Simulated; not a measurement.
# Breaking a chain at one bond: linear P chain

Runs of a linear P chain, by PBE; each point is a run of its own. Both spins are treated alike. The vertical scale is logarithmic.

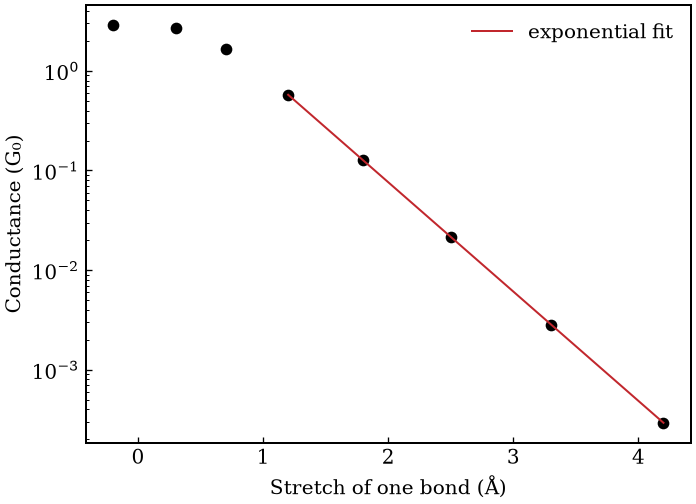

With the bond near its usual length the chain conducts 2.89 G₀; stretched by 4.2 Å it has 0.00029 G₀ left. Beyond 0.9 Å of stretch the conductance falls by a factor e for every 0.40 Å, which is a decay of β = 2.53 per Å. Single conductances are uncertain: the largest of the program's own error estimates, for the leads' distance from neutral, reaches 15 %, and others add to it.

Values given without a source come from calculations.

Measured cost of this study's runs, whether or not they are used above (SCF, transmission and DOS, PBE, P, 15 atoms, k-mesh 1×1×4, cutoff 420 eV): 8 runs, 12 to 15 s each, on 4 threads of Intel Xeon Gold 6455B (Sapphire Rapids), shared host.
